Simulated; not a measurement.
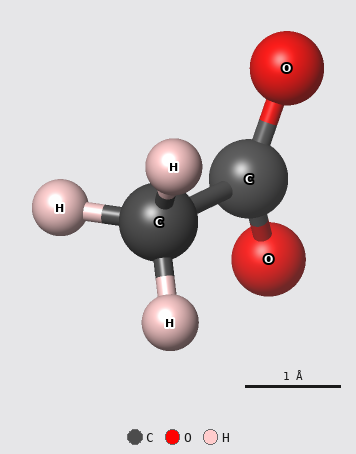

Figure 1. The structure as given in the input (ball-and-stick view, seen at a tilt).

**Geometry relaxation of C$_{2}$H$_{3}$O$_{2}$**

- system: C$_{2}$H$_{3}$O$_{2}$, multiplicity 2
- method: HF/6-31G*, UHF

The geometry was optimised with HF/6-31G*.

Output:
```
The last accepted step is kept in runs//last_step.txt (removed where the run ends without a failure and the disk answers)
Functional definition: HF
  name "HF"
  exchange = exact_x
  correlation = 0
702 factors; integrals over basis functions are off by at most 3.9e-4 eV
mean field evaluation 1: about -6176.4116 eV, gradient 2.9e1 eV
mean field evaluation 2: about -6176.4732 eV, gradient 2.9e1 eV
mean field evaluation 4: about -6180.0337 eV, gradient 2.8e0 eV
mean field evaluation 8: about -6180.1557 eV, gradient 2.8e-1 eV
mean field evaluation 16: about -6180.8598 eV, gradient 3.5e0 eV
mean field evaluation 32: about -6181.0787 eV, gradient 1.1e0 eV
mean field evaluation 64: about -6181.0544 eV, gradient 1.6e0 eV
mean field evaluation 96: about -6181.3810 eV, gradient 4.9e-1 eV
mean field evaluation 128: about -6181.2376 eV, gradient 1.0e0 eV
mean field evaluation 160: about -6181.2620 eV, gradient 1.7e-1 eV
mean field evaluation 192: about -6181.2603 eV, gradient 1.2e-1 eV
mean field evaluation 224: about -6180.1569 eV, gradient 4.2e-3 eV
mean field -6181.39189702 eV, -227.1619623176 hartree, gradient 1.3e-5 eV, S^2 0.759817; 5 other end points of the search recorded, 0 dependent functions left out
the calculation of the forces begins
reference -6181.39189702 eV, -227.1619623176 hartree; 16, 15 occupied and 50, 51 virtual orbitals, 702 factors
relax step   1: F+E_penalty+E_count = -6181.39189702 eV  Δ(F+E_penalty+E_count) = +0.000e0 eV  max|allowed force component| = 8.591e0 eV/Å  Δτ_max = 0.0000 Å  (430 SCF iters, accepted)
these checks for a lower state are left out or cut short: starts, cluster_reference, orbital_swaps, neighbouring_geometries, increment
702 factors; integrals over basis functions are off by at most 3.8e-4 eV
mean field evaluation 256: about -6180.8718 eV, gradient 6.6e-5 eV
mean field -6181.75612205 eV, -227.1753473407 hartree, gradient 2.1e-5 eV, S^2 0.758296; 1 other end points of the search recorded, 0 dependent functions left out
[... from here on the field's lines of each further geometry are left out, up to the last ...]
relax step   2: F+E_penalty+E_count = -6181.75612205 eV  Δ(F+E_penalty+E_count) = -3.642e-1 eV  max|allowed force component| = 3.566e0 eV/Å  Δτ_max = 0.0624 Å  (147 SCF iters, accepted)
relax step   3: F+E_penalty+E_count = -6181.82719066 eV  Δ(F+E_penalty+E_count) = -7.107e-2 eV  max|allowed force component| = 1.567e0 eV/Å  Δτ_max = 0.0647 Å  (135 SCF iters, accepted)
relax step   4: F+E_penalty+E_count = -6181.84962702 eV  Δ(F+E_penalty+E_count) = -2.244e-2 eV  max|allowed force component| = 9.641e-1 eV/Å  Δτ_max = 0.0768 Å  (142 SCF iters, accepted)
relax step   5: F+E_penalty+E_count = -6181.87518439 eV  Δ(F+E_penalty+E_count) = -2.556e-2 eV  max|allowed force component| = 2.345e-1 eV/Å  Δτ_max = 0.0283 Å  (138 SCF iters, accepted)
relax step   6: F+E_penalty+E_count = -6181.87619265 eV  Δ(F+E_penalty+E_count) = -1.008e-3 eV  max|allowed force component| = 9.744e-2 eV/Å  Δτ_max = 0.0044 Å  (123 SCF iters, accepted)
relax step   7: F+E_penalty+E_count = -6181.87651337 eV  Δ(F+E_penalty+E_count) = -3.207e-4 eV  max|allowed force component| = 2.931e-2 eV/Å  Δτ_max = 0.0035 Å  (113 SCF iters, accepted)
relax step   8: F+E_penalty+E_count = -6181.87658889 eV  Δ(F+E_penalty+E_count) = -7.552e-5 eV  max|allowed force component| = 1.545e-2 eV/Å  Δτ_max = 0.0024 Å  (115 SCF iters, accepted)
relax step   9: F+E_penalty+E_count = -6181.87685133 eV  Δ(F+E_penalty+E_count) = -2.624e-4 eV  max|allowed force component| = 8.316e-2 eV/Å  Δτ_max = 0.0140 Å  (141 SCF iters, accepted)
relax step  10: F+E_penalty+E_count = -6181.87736850 eV  Δ(F+E_penalty+E_count) = -5.172e-4 eV  max|allowed force component| = 2.654e-1 eV/Å  Δτ_max = 0.0549 Å  (152 SCF iters, accepted)
relax step  11: F+E_penalty+E_count = -6181.87751268 eV  Δ(F+E_penalty+E_count) = -1.442e-4 eV  max|allowed force component| = 1.795e-1 eV/Å  Δτ_max = 0.0136 Å  (147 SCF iters, accepted)
relax step  12: F+E_penalty+E_count = -6181.87851756 eV  Δ(F+E_penalty+E_count) = -1.005e-3 eV  max|allowed force component| = 6.157e-2 eV/Å  Δτ_max = 0.0332 Å  (160 SCF iters, accepted)
relax step  13: F+E_penalty+E_count = -6181.87465567 eV  Δ(F+E_penalty+E_count) = +3.862e-3 eV  max|allowed force component| = 7.996e-1 eV/Å  Δτ_max = 0.0417 Å  (140 SCF iters, rejected (line search))
relax step  14: F+E_penalty+E_count = -6181.87893560 eV  Δ(F+E_penalty+E_count) = -4.180e-4 eV  max|allowed force component| = 3.211e-2 eV/Å  Δτ_max = 0.0208 Å  (147 SCF iters, accepted)
relax step  15: F+E_penalty+E_count = -6181.87924946 eV  Δ(F+E_penalty+E_count) = -3.139e-4 eV  max|allowed force component| = 1.282e-1 eV/Å  Δτ_max = 0.0540 Å  (145 SCF iters, accepted)
relax step  16: F+E_penalty+E_count = -6181.87886351 eV  Δ(F+E_penalty+E_count) = +3.859e-4 eV  max|allowed force component| = 2.429e-1 eV/Å  Δτ_max = 0.0259 Å  (158 SCF iters, rejected (line search))
relax step  17: F+E_penalty+E_count = -6181.87955524 eV  Δ(F+E_penalty+E_count) = -3.058e-4 eV  max|allowed force component| = 5.858e-2 eV/Å  Δτ_max = 0.0124 Å  (124 SCF iters, accepted)
relax step  18: F+E_penalty+E_count = -6181.87846970 eV  Δ(F+E_penalty+E_count) = +1.086e-3 eV  max|allowed force component| = 1.656e-1 eV/Å  Δτ_max = 0.0361 Å  (149 SCF iters, rejected (line search))
relax step  19: F+E_penalty+E_count = -6181.87976499 eV  Δ(F+E_penalty+E_count) = -2.097e-4 eV  max|allowed force component| = 9.493e-2 eV/Å  Δτ_max = 0.0180 Å  (156 SCF iters, accepted)
relax step  20: F+E_penalty+E_count = -6181.87989424 eV  Δ(F+E_penalty+E_count) = -1.292e-4 eV  max|allowed force component| = 7.930e-2 eV/Å  Δτ_max = 0.0157 Å  (151 SCF iters, accepted)
relax step  21: F+E_penalty+E_count = -6181.87998902 eV  Δ(F+E_penalty+E_count) = -9.478e-5 eV  max|allowed force component| = 5.896e-2 eV/Å  Δτ_max = 0.0199 Å  (147 SCF iters, accepted)
relax step  22: F+E_penalty+E_count = -6181.88002790 eV  Δ(F+E_penalty+E_count) = -3.888e-5 eV  max|allowed force component| = 5.684e-2 eV/Å  Δτ_max = 0.0085 Å  (122 SCF iters, accepted)
relax step  23: F+E_penalty+E_count = -6181.88009444 eV  Δ(F+E_penalty+E_count) = -6.653e-5 eV  max|allowed force component| = 4.393e-2 eV/Å  Δτ_max = 0.0172 Å  (155 SCF iters, accepted)
relax step  24: F+E_penalty+E_count = -6181.88012492 eV  Δ(F+E_penalty+E_count) = -3.048e-5 eV  max|allowed force component| = 3.583e-2 eV/Å  Δτ_max = 0.0105 Å  (125 SCF iters, accepted)
relax step  25: F+E_penalty+E_count = -6181.87972467 eV  Δ(F+E_penalty+E_count) = +4.003e-4 eV  max|allowed force component| = 1.225e-1 eV/Å  Δτ_max = 0.0242 Å  (141 SCF iters, rejected (line search))
relax step  26: F+E_penalty+E_count = -6181.88009378 eV  Δ(F+E_penalty+E_count) = +3.114e-5 eV  max|allowed force component| = 6.446e-2 eV/Å  Δτ_max = 0.0049 Å  (109 SCF iters, rejected (line search))
relax step  27: F+E_penalty+E_count = -6181.88014986 eV  Δ(F+E_penalty+E_count) = -2.494e-5 eV  max|allowed force component| = 1.118e-2 eV/Å  Δτ_max = 0.0025 Å  (115 SCF iters, accepted)
the calculation of the forces begins
reference -6181.88015923 eV, -227.1799056226 hartree; 16, 15 occupied and 50, 51 virtual orbitals, 702 factors
relax step  28: F+E_penalty+E_count = -6181.88015923 eV  Δ(F+E_penalty+E_count) = -9.363e-6 eV  max|allowed force component| = 8.063e-3 eV/Å  Δτ_max = 0.0080 Å  (119 SCF iters, accepted)
702 factors; integrals over basis functions are off by at most 3.8e-4 eV
mean field evaluation 608: about -6179.1176 eV, gradient 2.2e1 eV
mean field evaluation 640: about -6181.3579 eV, gradient 8.7e-1 eV
mean field evaluation 672: about -6180.4569 eV, gradient 4.6e-1 eV
mean field evaluation 704: about -6181.4375 eV, gradient 2.5e-2 eV
```

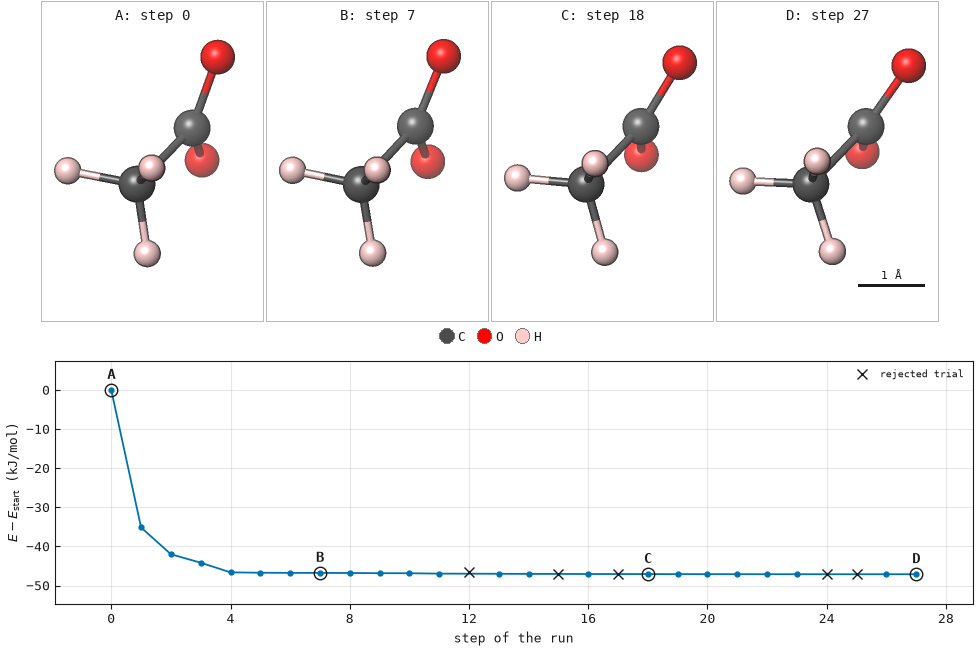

Figure 2. Frames of the relaxation (ball-and-stick view, seen at a tilt) above the curves, on which the letters mark them (the first geometry is step 0 here and step 1 in the log).

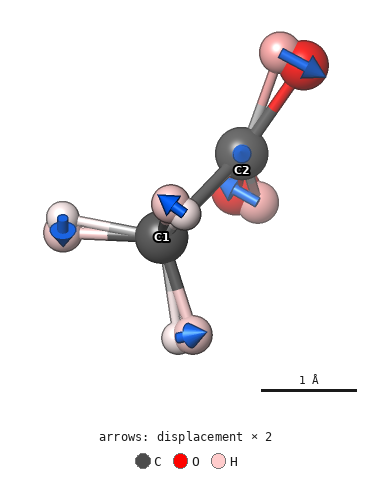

Figure 3. Start (faint) and end (solid) with the displacements as blue arrows, magnified 2 times (ball-and-stick view, seen at a tilt). The two geometries are laid on each other by the best rigid fit. The atom that moves furthest after the best rigid fit is O4 (0.28 Å). By element the largest moves are O 0.28 Å, H 0.21 Å, C 0.11 Å. Among the contacts that change: C2–O3 1.235 → 1.333 Å, C2–O4 1.234 → 1.182 Å, C1–C2 1.554 → 1.507 Å, C1–H5 1.086 → 1.080 Å. Among the angles that change: C1–C2–O4 115.4° → 127.2°, O3–C2–O4 129.5° → 121.3°, C1–C2–O3 115.1° → 111.6°. After 27 geometry steps the energy has fallen by 47.1 kJ/mol. Largest force component: 8.6 eV/Å at the start, 0.0081 eV/Å at the end. The line search rejected the trial steps at points 12, 15, 17, 24, 25 (counted from 0) and went back. (Atoms are counted from 1 in the order of the input.)

```
mean field -6181.88015923 eV, -227.1799056226 hartree, gradient 2.1e-5 eV, S^2 0.757395; 4 other end points of the search recorded, 0 dependent functions left out
the calculation of the forces begins
reference -6181.88015923 eV, -227.1799056226 hartree; 16, 15 occupied and 50, 51 virtual orbitals, 702 factors
Total energy: -6181.88015923 eV, -227.1799056226 hartree
Atom 0 at    -0.345486     0.542931    -0.162028 Å, force     0.000805    -0.002274    -0.000446 eV/Å
Atom 1 at     0.449102    -0.707651     0.110475 Å, force    -0.002337     0.008063     0.005618 eV/Å
Atom 2 at     0.608607    -0.911755     1.417824 Å, force     0.000006    -0.001940    -0.007213 eV/Å
Atom 3 at     0.900215    -1.454951    -0.686624 Å, force     0.001646    -0.003690     0.000604 eV/Å
Atom 4 at    -0.429560     0.667191    -1.231392 Å, force     0.000508    -0.001075     0.000039 eV/Å
Atom 5 at     0.149400     1.403511     0.272893 Å, force     0.000354     0.000626     0.000498 eV/Å
Atom 6 at    -1.332258     0.460734     0.278850 Å, force    -0.000983     0.000291     0.000900 eV/Å
Dipole moment:    -0.348006     0.555866     0.106801 e Å
```

Trajectory as extended XYZ (Å, eV, eV/Å), 15 of the 28 frames kept, from step=1 to step=28:
```
7
Properties=species:S:1:pos:R:3:forces:R:3 step=1 energy=-6181.39190
C    -0.3303    0.5400   -0.1612    0.0897   0.2217   1.2211
C     0.4835   -0.7314    0.2079   -2.2771  -0.5090  -8.5906
O     0.8499   -0.7940    1.3852    1.3558  -0.4924   3.7912
O     0.6401   -1.5442   -0.7075    0.3342   1.2940   3.3722
H    -0.2774    0.7513   -1.2255    0.3584  -0.4380   0.2799
H     0.0116    1.4013    0.4063   -0.0864   0.0269  -0.1057
H    -1.3775    0.3771    0.0947    0.2255  -0.1032   0.0318
7
Properties=species:S:1:pos:R:3:forces:R:3 step=3 energy=-6181.82719
C    -0.3358    0.5495   -0.1526    0.5547   0.0792  -0.1672
C     0.4850   -0.6982    0.1069   -1.5668   0.1000   0.3552
O     0.8333   -0.7745    1.3860    0.4416  -0.0277  -0.0324
O     0.6353   -1.5810   -0.6594    0.6388  -0.2282  -0.1821
H    -0.2632    0.7560   -1.2110   -0.0859   0.1284   0.0158
H     0.0158    1.3939    0.4258   -0.0282   0.0489  -0.0225
H    -1.3704    0.3543    0.1042    0.0459  -0.1007   0.0334
7
Properties=species:S:1:pos:R:3:forces:R:3 step=5 energy=-6181.87518
C    -0.3416    0.5474   -0.1560    0.0671  -0.0971  -0.0301
C     0.4400   -0.7158    0.1141    0.0046   0.1617   0.2017
O     0.8695   -0.7626    1.3789   -0.0661  -0.0496  -0.2345
O     0.6554   -1.5894   -0.6514    0.0335  -0.0490   0.0396
H    -0.2588    0.7723   -1.2098   -0.0237   0.0221   0.0090
H     0.0182    1.3785    0.4365    0.0030   0.0017   0.0047
H    -1.3826    0.3696    0.0877   -0.0185   0.0101   0.0097
7
Properties=species:S:1:pos:R:3:forces:R:3 step=7 energy=-6181.87651
C    -0.3401    0.5461   -0.1573    0.0030   0.0044  -0.0106
C     0.4411   -0.7136    0.1147   -0.0293   0.0162  -0.0136
O     0.8637   -0.7651    1.3755    0.0089  -0.0178   0.0079
O     0.6596   -1.5901   -0.6479    0.0184  -0.0032   0.0099
H    -0.2637    0.7749   -1.2106   -0.0032  -0.0031   0.0007
H     0.0203    1.3776    0.4347    0.0031   0.0029  -0.0009
H    -1.3810    0.3702    0.0908   -0.0008   0.0007   0.0067
7
Properties=species:S:1:pos:R:3:forces:R:3 step=9 energy=-6181.87685
C    -0.3407    0.5463   -0.1579    0.0005  -0.0009  -0.0044
C     0.4409   -0.7126    0.1144    0.0218  -0.0832  -0.0638
O     0.8504   -0.7731    1.3793   -0.0030  -0.0044   0.0093
O     0.6737   -1.5842   -0.6513   -0.0177   0.0813   0.0615
H    -0.2725    0.7688   -1.2128   -0.0052   0.0010  -0.0054
H     0.0280    1.3794    0.4268    0.0029   0.0068  -0.0020
H    -1.3797    0.3754    0.1015    0.0007  -0.0006   0.0048
7
Properties=species:S:1:pos:R:3:forces:R:3 step=11 energy=-6181.87751
C    -0.3417    0.5459   -0.1592   -0.0551  -0.0166   0.0146
C     0.4392   -0.7129    0.1143    0.1795  -0.0801  -0.1197
O     0.7957   -0.8032    1.3951   -0.0529  -0.0223  -0.0505
O     0.7282   -1.5546   -0.6671   -0.0853   0.1206   0.1589
H    -0.3076    0.7429   -1.2212   -0.0076  -0.0007   0.0213
H     0.0590    1.3873    0.3935   -0.0066  -0.0202  -0.0155
H    -1.3727    0.3947    0.1446    0.0280   0.0193  -0.0092
7
Properties=species:S:1:pos:R:3:forces:R:3 step=13 energy=-6181.87466 accepted=F
C    -0.3451    0.5440   -0.1591    0.0781  -0.0123  -0.1703
C     0.4475   -0.7095    0.1034   -0.1555   0.2077   0.7996
O     0.7336   -0.8381    1.4071   -0.0439   0.0520  -0.2375
O     0.7872   -1.5264   -0.6719    0.1298  -0.2701  -0.4295
H    -0.3491    0.7181   -1.2245   -0.0242   0.0460  -0.0268
H     0.0892    1.3896    0.3562    0.0381   0.0546   0.0247
H    -1.3633    0.4222    0.1888   -0.0223  -0.0779   0.0398
7
Properties=species:S:1:pos:R:3:forces:R:3 step=15 energy=-6181.87925
C    -0.3428    0.5451   -0.1613    0.0123  -0.0148  -0.0095
C     0.4479   -0.7104    0.1104   -0.0013  -0.0328   0.0374
O     0.7027   -0.8551    1.4129   -0.0133   0.0006  -0.1282
O     0.8115   -1.5110   -0.6810   -0.0271   0.0874   0.0919
H    -0.3682    0.7080   -1.2293    0.0014  -0.0073   0.0258
H     0.1034    1.3986    0.3364   -0.0038  -0.0275  -0.0118
H    -1.3545    0.4248    0.2120    0.0318  -0.0057  -0.0056
7
Properties=species:S:1:pos:R:3:forces:R:3 step=16 energy=-6181.87886 accepted=F
C    -0.3441    0.5455   -0.1624    0.0124  -0.0134   0.0427
C     0.4453   -0.7056    0.1138    0.1053  -0.2036  -0.2429
O     0.6837   -0.8726    1.4107   -0.0183   0.0469   0.1397
O     0.8313   -1.4958   -0.6795   -0.0678   0.1244   0.0649
H    -0.3812    0.6970   -1.2303   -0.0013  -0.0011  -0.0195
H     0.1141    1.3990    0.3211    0.0026   0.0352   0.0077
H    -1.3489    0.4326    0.2267   -0.0328   0.0115   0.0073
7
Properties=species:S:1:pos:R:3:forces:R:3 step=18 energy=-6181.87847 accepted=F
C    -0.3417    0.5450   -0.1628    0.0198   0.0793   0.0379
C     0.4528   -0.7026    0.1122   -0.1656  -0.1341  -0.0902
O     0.6641   -0.8806    1.4128    0.0525   0.0498   0.1300
O     0.8393   -1.4892   -0.6809    0.0908  -0.0069  -0.0693
H    -0.3915    0.6921   -1.2315    0.0079  -0.0075   0.0068
H     0.1199    1.4031    0.3116   -0.0171   0.0109  -0.0095
H    -1.3430    0.4323    0.2385    0.0116   0.0086  -0.0057
7
Properties=species:S:1:pos:R:3:forces:R:3 step=20 energy=-6181.87989
C    -0.3435    0.5442   -0.1619   -0.0090   0.0067   0.0186
C     0.4476   -0.7082    0.1118    0.0114  -0.0304  -0.0793
O     0.6654   -0.8779    1.4146    0.0008  -0.0006   0.0192
O     0.8459   -1.4874   -0.6839   -0.0105   0.0282   0.0434
H    -0.3918    0.6906   -1.2310    0.0019  -0.0037   0.0115
H     0.1223    1.4007    0.3116   -0.0060  -0.0063  -0.0078
H    -1.3457    0.4380    0.2389    0.0115   0.0062  -0.0056
7
Properties=species:S:1:pos:R:3:forces:R:3 step=22 energy=-6181.88003
C    -0.3441    0.5438   -0.1620   -0.0137   0.0200   0.0069
C     0.4483   -0.7070    0.1107    0.0175  -0.0568  -0.0115
O     0.6409   -0.8920    1.4166    0.0004   0.0051  -0.0176
O     0.8683   -1.4737   -0.6857   -0.0075   0.0289   0.0313
H    -0.4072    0.6798   -1.2316   -0.0035   0.0056   0.0111
H     0.1339    1.4024    0.2957   -0.0089  -0.0097  -0.0105
H    -1.3401    0.4468    0.2564    0.0157   0.0069  -0.0098
7
Properties=species:S:1:pos:R:3:forces:R:3 step=24 energy=-6181.88012
C    -0.3450    0.5431   -0.1620   -0.0051   0.0123  -0.0017
C     0.4492   -0.7074    0.1102    0.0050  -0.0281   0.0196
O     0.6172   -0.9064    1.4180    0.0004   0.0029  -0.0358
O     0.8916   -1.4603   -0.6867   -0.0054   0.0185   0.0211
H    -0.4236    0.6706   -1.2314   -0.0005   0.0013   0.0028
H     0.1451    1.4034    0.2791   -0.0021  -0.0056  -0.0034
H    -1.3345    0.4571    0.2729    0.0078  -0.0012  -0.0025
7
Properties=species:S:1:pos:R:3:forces:R:3 step=26 energy=-6181.88009 accepted=F
C    -0.3452    0.5431   -0.1622    0.0054  -0.0105   0.0073
C     0.4489   -0.7074    0.1108   -0.0341   0.0585   0.0262
O     0.6130   -0.9087    1.4176    0.0033  -0.0051   0.0141
O     0.8948   -1.4565   -0.6864    0.0393  -0.0645  -0.0506
H    -0.4262    0.6688   -1.2315   -0.0007   0.0008  -0.0031
H     0.1476    1.4029    0.2761   -0.0013   0.0121   0.0031
H    -1.3329    0.4578    0.2756   -0.0119   0.0087   0.0030
7
Properties=species:S:1:pos:R:3:forces:R:3 step=28 energy=-6181.88016
C    -0.3455    0.5429   -0.1620    0.0008  -0.0023  -0.0004
C     0.4491   -0.7077    0.1105   -0.0023   0.0081   0.0056
O     0.6086   -0.9118    1.4178    0.0000  -0.0019  -0.0072
O     0.9002   -1.4550   -0.6866    0.0016  -0.0037   0.0006
H    -0.4296    0.6672   -1.2314    0.0005  -0.0011   0.0000
H     0.1494    1.4035    0.2729    0.0004   0.0006   0.0005
H    -1.3323    0.4607    0.2788   -0.0010   0.0003   0.0009
```

This output came from the following input.

Input file:
```yaml
basis:
  gaussian:
    orbitals: "6-31G*"
crystal:
  periodic: [false, false, false]
  atoms:
    - symbol: C
      position_ang: [-0.330338, 0.539958, -0.161230]
    - symbol: C
      position_ang: [0.483544, -0.731385, 0.207896]
    - symbol: O
      position_ang: [0.849914, -0.794024, 1.385232]
    - symbol: O
      position_ang: [0.640114, -1.544205, -0.707462]
    - symbol: H
      position_ang: [-0.277373, 0.751277, -1.225471]
    - symbol: H
      position_ang: [0.011644, 1.401309, 0.406327]
    - symbol: H
      position_ang: [-1.377485, 0.377080, 0.094707]
magnetization:
  spin_polarized: true
  initial_magnetization: 1
hamiltonian:
  xc: hf
relax: {}
```

Launched with:
```bash
dft run run.yaml --threads 1 --pin off --max-ram 3480MiB --events-out events.jsonl --progress --plain --runs-dir runs
```

Summary:

- outcome: converged
- total energy: −227.179906 hartree
- basis functions: 66
- largest force: 0.010 eV/Å
- ⟨S²⟩: 0.757
- SCF solution under orbital rotations: stable
- dipole moment: 3.19 D
- hardware: 1 thread of Arm Neoverse V2, 24 GiB of memory available, shared host
- wall time: 41 s
- peak memory: 0.11 GiB
